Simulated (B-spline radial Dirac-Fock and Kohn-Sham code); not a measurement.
The uranium atom, configuration [Rn] 5f4 6d1 7s1, which is not the ground configuration. Level of theory: the impulse approximation on the Dirac–Fock momentum density (average of configuration); calculated with a radial B-spline solver.

A figure with this caption is to be made: «The total Compton profile J(pz).» What will it show?

J(0) = 13.1 a.u.⁻¹; the profile falls to half at pz ≈ 1.4 a.u. and is 5.40 at 2 a.u. and 2.96 at 4 a.u. Its area over all pz is the number of electrons, 92.

The result:

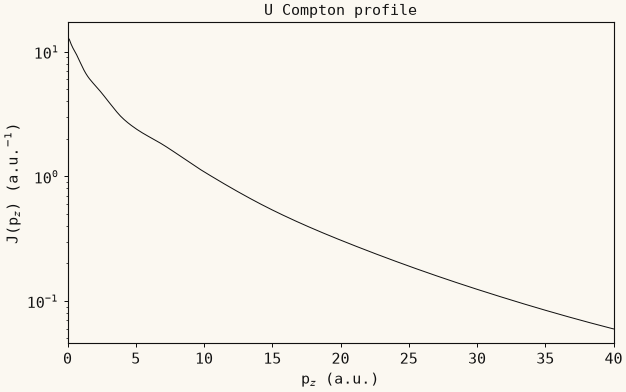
